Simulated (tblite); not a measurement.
**C$_{6}$H$_{11}$NOSi: geometry relaxation (part 1 of 2)**

- system: C$_{6}$H$_{11}$NOSi
- method: GFN2-xTB geometry optimisation, gas phase (tblite 0.8.0)

It belongs to a series of runs on one base structure; here: H on C replaced by CN.

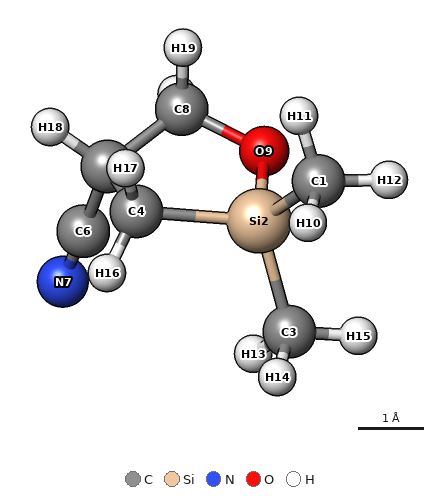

The input geometry (ball-and-stick view, seen at a tilt; atoms are numbered from 1 in the order of the input). Bond lengths as drawn: C–C 1.48 to 1.55 Å, C–H 1.07 to 1.10 Å, C–N 1.16 Å, C–O 1.45 Å, C–Si 1.84 to 1.92 Å and O–Si 1.70 Å.

**Results in brief**

- outcome: converged
- total energy: −739.2957 eV
- hardware: 1 CPU thread, shared host
- wall time: 0.55 s
- peak memory: 0.18 GiB

**Input file**
```
{"job": {"kind": "relax", "xc": "GFN2-xTB", "basis": "xTB"}, "charge": 0, "multiplicity": 1}
C     -2.233900     0.670400     0.884300
Si    -0.813300    -0.165300     0.056800
C     -1.318100    -1.193500    -1.388300
C      0.533100     1.115400    -0.442900
C      1.819400     0.448200     0.116300
C      2.457900    -0.405200    -0.912900
N      2.976300    -1.055500    -1.723700
C      1.437500    -0.380700     1.352900
O      0.159300    -1.034100     1.153600
H     -2.772900     1.324800     0.186400
H     -1.912500     1.285300     1.726000
H     -2.965300    -0.061000     1.268800
H     -0.469700    -1.659800    -1.862000
H     -1.829200    -0.575200    -2.144300
H     -2.019800    -1.975500    -1.087100
H      0.548100     1.294300    -1.500100
H      0.333900     2.047900     0.099200
H      2.545000     1.216700     0.391800
H      1.338800     0.268000     2.234500
H      2.180200    -1.154400     1.587900
```

The first line tells a small driver script what to run in tblite; the rest is the geometry in Å.

Launch command:
```bash
OMP_NUM_THREADS=1 python <driver script> task.json out
```

**Output**
```
step      E/eV     max force
  0    -739.01951    2.348
  1    -739.10889    5.395
  2    -739.12807    2.846
  3    -739.21364    0.766
  4    -739.22529    0.349
  5    -739.24400    0.638
  6    -739.25150    0.382
  7    -739.25790    0.168
  8    -739.26307    0.331
  9    -739.26691    0.294
 10    -739.26912    0.119
 11    -739.27083    0.108
 12    -739.27254    0.178
 13    -739.27421    0.180
 14    -739.27564    0.100
 15    -739.27699    0.080
 16    -739.27853    0.159
 17    -739.28033    0.188
 18    -739.28209    0.134
 19    -739.28347    0.100
 20    -739.28447    0.080
 21    -739.28524    0.089
 22    -739.28584    0.070
 23    -739.28631    0.049
 24    -739.28666    0.068
 25    -739.28692    0.062
 26    -739.28711    0.034
 27    -739.28726    0.034
 28    -739.28739    0.031
 29    -739.28751    0.030
 30    -739.28764    0.026
 31    -739.28779    0.030
 32    -739.28796    0.048
 33    -739.28812    0.048
 34    -739.28826    0.027
 35    -739.28840    0.035
 36    -739.28859    0.042
 37    -739.28889    0.071
 38    -739.28924    0.075
 39    -739.28954    0.050
 40    -739.28975    0.036
 41    -739.28992    0.044
 42    -739.29011    0.049
 43    -739.29028    0.036
 44    -739.29039    0.024
 45    -739.29050    0.036
 46    -739.29069    0.065
 47    -739.29110    0.098
 48    -739.29187    0.121
 49    -739.29287    0.114
 50    -739.29369    0.062
 51    -739.29414    0.065
 52    -739.29441    0.059
 53    -739.29472    0.060
 54    -739.29503    0.048
 55    -739.29523    0.026
 56    -739.29531    0.024
 57    -739.29537    0.021
 58    -739.29542    0.023
 59    -739.29548    0.020
 60    -739.29551    0.014
 61    -739.29554    0.012
 62    -739.29557    0.020
 63    -739.29560    0.027
 64    -739.29563    0.022
 65    -739.29566    0.009
```

**Trajectory as extended XYZ (Å, eV, eV/Å), 24 of the 66 frames kept, from step=0 to step=65**
```
20
Properties=species:S:1:pos:R:3:forces:R:3 step=0 energy=-739.01951
C    -2.2339    0.6704    0.8843   -1.4010   0.4820   0.6520
Si   -0.8133   -0.1653    0.0568    1.8260  -0.4250   0.8770
C    -1.3181   -1.1935   -1.3883   -0.8720  -0.4480  -0.9470
C     0.5331    1.1154   -0.4429   -0.2120  -0.6210   1.0520
C     1.8194    0.4482    0.1163    0.1170  -0.2420  -1.0180
C     2.4579   -0.4052   -0.9129    0.4120  -0.5410  -0.6880
N     2.9763   -1.0555   -1.7237   -1.0880   1.2930   1.6300
C     1.4375   -0.3807    1.3529   -0.9370  -0.5910   0.0340
O     0.1593   -1.0341    1.1536    0.5490   1.2870  -0.7140
H    -2.7729    1.3248    0.1864    0.1690  -0.2430   0.2620
H    -1.9125    1.2853    1.7260   -0.1240  -0.0740  -0.0640
H    -2.9653   -0.0610    1.2688    0.3550   0.3830  -0.1650
H    -0.4697   -1.6598   -1.8620    0.1500  -0.1850  -0.1600
H    -1.8292   -0.5752   -2.1443    0.2190  -0.3130   0.3250
H    -2.0198   -1.9755   -1.0871    0.1810   0.1140  -0.1380
H     0.5481    1.2943   -1.5001    0.3310   0.1970  -0.3260
H     0.3339    2.0479    0.0992    0.2960  -0.0920  -0.2980
H     2.5450    1.2167    0.3918    0.1830  -0.0500   0.0420
H     1.3388    0.2680    2.2345    0.0150   0.0110  -0.1850
H     2.1802   -1.1544    1.5879   -0.1700   0.0560  -0.1700
20
Properties=species:S:1:pos:R:3:forces:R:3 step=3 energy=-739.21364
C    -2.2560    0.6793    0.8974    0.0570  -0.0390   0.0390
Si   -0.7843   -0.1765    0.0746   -0.1050  -0.0640   0.0240
C    -1.3295   -1.2040   -1.4044    0.0240  -0.0720   0.0170
C     0.5316    1.1016   -0.4274    0.0230  -0.0870   0.0380
C     1.8224    0.4452    0.0989   -0.0340   0.0620   0.0930
C     2.4498   -0.3967   -0.9040    0.0560  -0.1180  -0.2000
N     2.9628   -1.0415   -1.7050   -0.3810   0.3940   0.5350
C     1.4209   -0.3913    1.3499    0.0840   0.1240  -0.1210
O     0.1758   -1.0040    1.1373    0.1070   0.1570  -0.1430
H    -2.7713    1.3207    0.1913   -0.0310  -0.0170   0.0430
H    -1.9179    1.2859    1.7279   -0.1370   0.0910   0.1460
H    -2.9614   -0.0543    1.2674   -0.0640   0.0450   0.0540
H    -0.4679   -1.6662   -1.8682   -0.0050  -0.1550  -0.1610
H    -1.8267   -0.5807   -2.1401   -0.0020  -0.0640   0.0140
H    -2.0186   -1.9769   -1.0911   -0.0350  -0.1080  -0.0940
H     0.5584    1.2984   -1.4989    0.2070   0.0310   0.1410
H     0.3449    2.0455    0.0909    0.2370  -0.0450  -0.1240
H     2.5495    1.2116    0.3916    0.1040  -0.1000  -0.0060
H     1.3392    0.2684    2.2268    0.0250   0.0270  -0.1640
H     2.1730   -1.1539    1.5819   -0.1310  -0.0610  -0.1300
20
Properties=species:S:1:pos:R:3:forces:R:3 step=6 energy=-739.25150
C    -2.2548    0.6796    0.9062   -0.0830   0.0370   0.0790
Si   -0.7916   -0.1814    0.0746    0.0390   0.0840  -0.0930
C    -1.3264   -1.2161   -1.4063   -0.0220  -0.0920  -0.0600
C     0.5339    1.0935   -0.4229   -0.0010   0.1170   0.0060
C     1.8204    0.4541    0.1071    0.0300   0.0750   0.0250
C     2.4333   -0.3820   -0.8909   -0.1510   0.1600   0.2040
N     2.9428   -1.0271   -1.6818    0.1130  -0.2420  -0.2730
C     1.4278   -0.3818    1.3389   -0.0560  -0.0510   0.0750
O     0.1867   -0.9897    1.1231   -0.0910  -0.1240   0.0130
H    -2.7738    1.3176    0.1973    0.0040  -0.0210   0.0500
H    -1.9345    1.2943    1.7423   -0.0830   0.0040   0.0310
H    -2.9683   -0.0490    1.2739   -0.0230   0.0220   0.0470
H    -0.4711   -1.6830   -1.8852   -0.0580  -0.0680  -0.0460
H    -1.8267   -0.5886   -2.1382    0.0160  -0.0690   0.0200
H    -2.0219   -1.9896   -1.1024    0.0130  -0.0690  -0.0650
H     0.5833    1.3012   -1.4861    0.1350  -0.0230  -0.0900
H     0.3710    2.0433    0.0789    0.0360   0.1180   0.0500
H     2.5627    1.2025    0.3917    0.1050   0.0990   0.0550
H     1.3428    0.2738    2.2107    0.0440   0.0910   0.0510
H     2.1593   -1.1609    1.5662    0.0320  -0.0470  -0.0790
20
Properties=species:S:1:pos:R:3:forces:R:3 step=8 energy=-739.26307
C    -2.2586    0.6814    0.9150    0.0100  -0.0250  -0.0100
Si   -0.7936   -0.1782    0.0685    0.0140   0.0380  -0.0100
C    -1.3259   -1.2276   -1.4103    0.0020  -0.0060   0.0170
C     0.5360    1.0988   -0.4212    0.0800   0.1410  -0.0360
C     1.8215    0.4635    0.1138    0.0580  -0.0160   0.0010
C     2.4244   -0.3755   -0.8849    0.1650  -0.1860  -0.2190
N     2.9326   -1.0270   -1.6772   -0.1300   0.0550   0.0840
C     1.4268   -0.3808    1.3389   -0.0810  -0.0500   0.0490
O     0.1858   -0.9909    1.1173   -0.0510  -0.0020   0.0070
H    -2.7753    1.3153    0.2034   -0.0370   0.0280   0.0140
H    -1.9481    1.2989    1.7519   -0.0260  -0.0020   0.0260
H    -2.9736   -0.0454    1.2806   -0.0230  -0.0230   0.0460
H    -0.4763   -1.6961   -1.8967   -0.0160  -0.0470  -0.0160
H    -1.8261   -0.5969   -2.1367   -0.0240  -0.0340  -0.0490
H    -2.0228   -2.0010   -1.1122    0.0020  -0.0690  -0.0130
H     0.6044    1.3008   -1.4859    0.0660  -0.0090  -0.0570
H     0.3854    2.0512    0.0769   -0.0540   0.1480   0.0490
H     2.5757    1.2051    0.3958   -0.0030   0.0650   0.0540
H     1.3474    0.2820    2.2068    0.0140  -0.0180   0.0810
H     2.1551   -1.1672    1.5534    0.0340   0.0130  -0.0190
20
Properties=species:S:1:pos:R:3:forces:R:3 step=11 energy=-739.27083
C    -2.2613    0.6806    0.9193   -0.0070  -0.0010  -0.0140
Si   -0.7924   -0.1708    0.0625    0.0050   0.0380  -0.0230
C    -1.3262   -1.2350   -1.4118   -0.0050   0.0100  -0.0020
C     0.5450    1.1143   -0.4220    0.0200  -0.0140   0.0140
C     1.8276    0.4670    0.1172   -0.0010  -0.0070  -0.0050
C     2.4261   -0.3771   -0.8868   -0.0030   0.0430   0.0540
N     2.9219   -1.0333   -1.6808   -0.0360  -0.0480  -0.0460
C     1.4214   -0.3830    1.3421    0.0520   0.0410  -0.0440
O     0.1802   -0.9903    1.1148    0.0200   0.0980  -0.0080
H    -2.7800    1.3163    0.2093   -0.0350   0.0050   0.0250
H    -1.9583    1.3003    1.7590    0.0110  -0.0280  -0.0120
H    -2.9777   -0.0454    1.2885    0.0280  -0.0180  -0.0050
H    -0.4813   -1.7080   -1.9041    0.0000  -0.0010   0.0230
H    -1.8281   -0.6065   -2.1405   -0.0190  -0.0440  -0.0290
H    -2.0221   -2.0136   -1.1186    0.0250   0.0040   0.0300
H     0.6237    1.3011   -1.4910    0.0250   0.0510   0.0380
H     0.3887    2.0697    0.0787    0.0040   0.0040  -0.0640
H     2.5816    1.2113    0.4039   -0.0440  -0.0480   0.0280
H     1.3509    0.2823    2.2125   -0.0180  -0.1050   0.0160
H     2.1552   -1.1690    1.5447   -0.0230   0.0190   0.0230
20
Properties=species:S:1:pos:R:3:forces:R:3 step=14 energy=-739.27564
C    -2.2638    0.6798    0.9197   -0.0120   0.0180  -0.0040
Si   -0.7912   -0.1599    0.0547   -0.0190   0.0190  -0.0480
C    -1.3268   -1.2383   -1.4129    0.0010   0.0000  -0.0170
C     0.5540    1.1236   -0.4219   -0.0500  -0.0280  -0.0260
C     1.8320    0.4688    0.1187   -0.0140   0.0450   0.0110
C     2.4300   -0.3765   -0.8858   -0.0740   0.0460   0.0490
N     2.9050   -1.0413   -1.6854   -0.0100  -0.0270  -0.0250
C     1.4236   -0.3799    1.3387   -0.0140  -0.0250   0.0270
O     0.1786   -0.9749    1.1113   -0.0380  -0.0230  -0.0160
H    -2.7898    1.3181    0.2173   -0.0330  -0.0080   0.0160
H    -1.9628    1.2967    1.7621    0.0360  -0.0180  -0.0140
H    -2.9758   -0.0492    1.2929    0.0430  -0.0290  -0.0370
H    -0.4841   -1.7161   -1.9050    0.0240   0.0300   0.0340
H    -1.8330   -0.6204   -2.1484   -0.0100  -0.0370  -0.0040
H    -2.0175   -2.0216   -1.1170    0.0220   0.0430   0.0640
H     0.6411    1.3098   -1.4892    0.0090   0.0420  -0.0130
H     0.3917    2.0836    0.0702    0.0480  -0.0460  -0.0300
H     2.5801    1.2096    0.4146    0.0640   0.0270   0.0210
H     1.3509    0.2669    2.2202    0.0170   0.0220   0.0220
H     2.1526   -1.1681    1.5422    0.0100  -0.0520  -0.0090
20
Properties=species:S:1:pos:R:3:forces:R:3 step=17 energy=-739.28033
C    -2.2666    0.6810    0.9182    0.0310  -0.0150  -0.0290
Si   -0.7936   -0.1469    0.0405    0.0160  -0.0160   0.0330
C    -1.3267   -1.2407   -1.4157    0.0130   0.0170   0.0210
C     0.5577    1.1284   -0.4267    0.0850   0.0560  -0.0330
C     1.8343    0.4768    0.1234    0.0180  -0.0300   0.0410
C     2.4245   -0.3725   -0.8824    0.0230  -0.0890  -0.1050
N     2.8812   -1.0475   -1.6864   -0.0820   0.1100   0.1290
C     1.4232   -0.3804    1.3389   -0.0700  -0.0300   0.0230
O     0.1718   -0.9616    1.1045   -0.0150  -0.0440  -0.0080
H    -2.8063    1.3191    0.2276   -0.0330   0.0150  -0.0050
H    -1.9605    1.2904    1.7631    0.0300   0.0040   0.0000
H    -2.9664   -0.0590    1.2906    0.0190  -0.0420  -0.0190
H    -0.4815   -1.7194   -1.9003    0.0450   0.0130   0.0080
H    -1.8405   -0.6403   -2.1583   -0.0190  -0.0010  -0.0290
H    -2.0096   -2.0225   -1.1031   -0.0040   0.0020   0.0640
H     0.6599    1.3257   -1.4899   -0.0080  -0.0250  -0.0730
H     0.4027    2.0902    0.0571   -0.0190   0.0370   0.0720
H     2.5879    1.2111    0.4281   -0.0020   0.0140  -0.0260
H     1.3538    0.2542    2.2303    0.0220   0.0400  -0.0130
H     2.1495   -1.1755    1.5375   -0.0490  -0.0140  -0.0510
20
Properties=species:S:1:pos:R:3:forces:R:3 step=20 energy=-739.28447
C    -2.2669    0.6813    0.9132    0.0100  -0.0040  -0.0050
Si   -0.7920   -0.1344    0.0293    0.0420   0.0320  -0.0070
C    -1.3254   -1.2403   -1.4166    0.0120   0.0040   0.0140
C     0.5686    1.1390   -0.4339    0.0010   0.0250   0.0380
C     1.8374    0.4808    0.1310   -0.0260  -0.0050  -0.0150
C     2.4155   -0.3705   -0.8793   -0.0170   0.0290   0.0730
N     2.8576   -1.0502   -1.6850    0.0160  -0.0290  -0.0460
C     1.4158   -0.3837    1.3415    0.0130   0.0340  -0.0390
O     0.1627   -0.9561    1.0986    0.0110   0.0140   0.0050
H    -2.8247    1.3209    0.2370    0.0170  -0.0120   0.0090
H    -1.9533    1.2836    1.7617   -0.0110  -0.0040  -0.0170
H    -2.9532   -0.0731    1.2846    0.0280  -0.0040  -0.0100
H    -0.4740   -1.7186   -1.8927   -0.0080   0.0040   0.0040
H    -1.8488   -0.6594   -2.1696    0.0140  -0.0130   0.0200
H    -2.0011   -2.0206   -1.0811    0.0260   0.0060   0.0140
H     0.6746    1.3369   -1.4991    0.0100  -0.0440   0.0290
H     0.4095    2.0992    0.0540   -0.0090   0.0200   0.0330
H     2.5940    1.2136    0.4371   -0.0360  -0.0440  -0.0260
H     1.3583    0.2466    2.2384   -0.0220  -0.0060  -0.0430
H     2.1403   -1.1844    1.5279   -0.0720  -0.0020  -0.0310
20
Properties=species:S:1:pos:R:3:forces:R:3 step=23 energy=-739.28631
C    -2.2650    0.6805    0.9105    0.0030   0.0040   0.0030
Si   -0.7878   -0.1259    0.0241   -0.0330   0.0080  -0.0130
C    -1.3228   -1.2399   -1.4148    0.0150   0.0000   0.0060
C     0.5733    1.1470   -0.4328   -0.0460  -0.0050   0.0160
C     1.8359    0.4823    0.1328   -0.0030   0.0100  -0.0190
C     2.4119   -0.3705   -0.8751   -0.0040  -0.0170  -0.0310
N     2.8463   -1.0508   -1.6848    0.0160  -0.0160  -0.0160
C     1.4126   -0.3820    1.3383   -0.0150  -0.0150   0.0020
O     0.1594   -0.9515    1.0957   -0.0330   0.0230  -0.0110
H    -2.8305    1.3203    0.2416    0.0180  -0.0110  -0.0140
H    -1.9521    1.2809    1.7599   -0.0070   0.0050   0.0040
H    -2.9444   -0.0800    1.2812    0.0200  -0.0080  -0.0040
H    -0.4714   -1.7186   -1.8898    0.0010  -0.0060   0.0000
H    -1.8508   -0.6690   -2.1720    0.0100   0.0020   0.0240
H    -1.9941   -2.0198   -1.0699    0.0280   0.0040   0.0110
H     0.6829    1.3363   -1.4991    0.0010   0.0070   0.0380
H     0.4122    2.1064    0.0570    0.0130   0.0090  -0.0050
H     2.5936    1.2103    0.4381    0.0250   0.0130   0.0090
H     1.3577    0.2440    2.2366   -0.0180   0.0150   0.0010
H     2.1279   -1.1894    1.5191    0.0090  -0.0230  -0.0010
20
Properties=species:S:1:pos:R:3:forces:R:3 step=25 energy=-739.28692
C    -2.2641    0.6806    0.9096   -0.0050   0.0060   0.0050
Si   -0.7883   -0.1218    0.0210   -0.0220  -0.0050   0.0120
C    -1.3207   -1.2395   -1.4137    0.0100  -0.0050  -0.0010
C     0.5721    1.1496   -0.4312    0.0180   0.0040   0.0020
C     1.8350    0.4834    0.1322    0.0150  -0.0180   0.0050
C     2.4101   -0.3714   -0.8753   -0.0010  -0.0180  -0.0590
N     2.8428   -1.0522   -1.6860   -0.0010   0.0100   0.0210
C     1.4106   -0.3821    1.3369   -0.0170  -0.0170   0.0070
O     0.1559   -0.9478    1.0939   -0.0190   0.0060   0.0020
H    -2.8318    1.3193    0.2425    0.0020   0.0000  -0.0220
H    -1.9519    1.2801    1.7593   -0.0040   0.0120   0.0140
H    -2.9392   -0.0836    1.2794    0.0030  -0.0120   0.0030
H    -0.4702   -1.7188   -1.8884    0.0180  -0.0090  -0.0060
H    -1.8510   -0.6727   -2.1713   -0.0030   0.0130   0.0050
H    -1.9893   -2.0190   -1.0642    0.0110  -0.0120   0.0130
H     0.6861    1.3369   -1.4963   -0.0130   0.0270   0.0000
H     0.4142    2.1097    0.0577    0.0040   0.0140   0.0010
H     2.5949    1.2094    0.4390    0.0070   0.0040  -0.0020
H     1.3561    0.2435    2.2359   -0.0070   0.0040  -0.0030
H     2.1233   -1.1928    1.5158    0.0040  -0.0020   0.0030
20
Properties=species:S:1:pos:R:3:forces:R:3 step=28 energy=-739.28739
C    -2.2644    0.6815    0.9097   -0.0070   0.0040   0.0020
Si   -0.7899   -0.1187    0.0199    0.0220   0.0080   0.0020
C    -1.3182   -1.2400   -1.4131    0.0030  -0.0040   0.0000
C     0.5730    1.1522   -0.4294    0.0090   0.0050  -0.0050
C     1.8355    0.4822    0.1317   -0.0090  -0.0050  -0.0060
C     2.4075   -0.3721   -0.8793   -0.0120   0.0190   0.0220
N     2.8421   -1.0543   -1.6874    0.0060  -0.0100  -0.0160
C     1.4078   -0.3837    1.3364    0.0100   0.0060  -0.0080
O     0.1515   -0.9452    1.0937    0.0090  -0.0120   0.0150
H    -2.8322    1.3183    0.2407   -0.0080  -0.0020  -0.0010
H    -1.9525    1.2808    1.7601   -0.0140   0.0070   0.0000
H    -2.9353   -0.0870    1.2785   -0.0100   0.0070   0.0040
H    -0.4674   -1.7197   -1.8879    0.0060   0.0050  -0.0010
H    -1.8512   -0.6741   -2.1698    0.0000  -0.0060   0.0020
H    -1.9842   -2.0198   -1.0589    0.0090  -0.0090  -0.0010
H     0.6864    1.3405   -1.4944   -0.0100   0.0250  -0.0070
H     0.4160    2.1133    0.0587    0.0110  -0.0070   0.0060
H     2.5962    1.2084    0.4390   -0.0050  -0.0270  -0.0100
H     1.3540    0.2434    2.2348    0.0030  -0.0090  -0.0080
H     2.1201   -1.1954    1.5140   -0.0120   0.0030   0.0090
20
Properties=species:S:1:pos:R:3:forces:R:3 step=31 energy=-739.28779
C    -2.2655    0.6827    0.9101    0.0070  -0.0060  -0.0100
Si   -0.7888   -0.1158    0.0201   -0.0100  -0.0060  -0.0010
C    -1.3152   -1.2410   -1.4123    0.0040   0.0080   0.0120
C     0.5747    1.1550   -0.4289   -0.0290   0.0020  -0.0080
C     1.8346    0.4803    0.1303   -0.0070   0.0070  -0.0130
C     2.4047   -0.3722   -0.8822    0.0120  -0.0280   0.0010
N     2.8415   -1.0553   -1.6885   -0.0060   0.0070  -0.0080
C     1.4064   -0.3844    1.3348   -0.0020  -0.0030   0.0040
O     0.1491   -0.9445    1.0953    0.0000   0.0030  -0.0120
H    -2.8337    1.3171    0.2388   -0.0090  -0.0050   0.0130
H    -1.9561    1.2832    1.7610   -0.0160   0.0030  -0.0140
H    -2.9341   -0.0883    1.2787   -0.0070   0.0180  -0.0010
H    -0.4639   -1.7197   -1.8883   -0.0040   0.0170   0.0050
H    -1.8511   -0.6758   -2.1677    0.0030  -0.0190   0.0040
H    -1.9783   -2.0224   -1.0552    0.0130   0.0020  -0.0080
H     0.6848    1.3479   -1.4936    0.0020   0.0080  -0.0010
H     0.4198    2.1154    0.0611    0.0090  -0.0050   0.0190
H     2.5973    1.2033    0.4372    0.0160  -0.0040   0.0030
H     1.3528    0.2427    2.2323    0.0120   0.0090   0.0100
H     2.1159   -1.1973    1.5140    0.0120  -0.0070   0.0050
```

Hardware: one thread of Arm Neoverse V1. The machine was shared with other jobs.
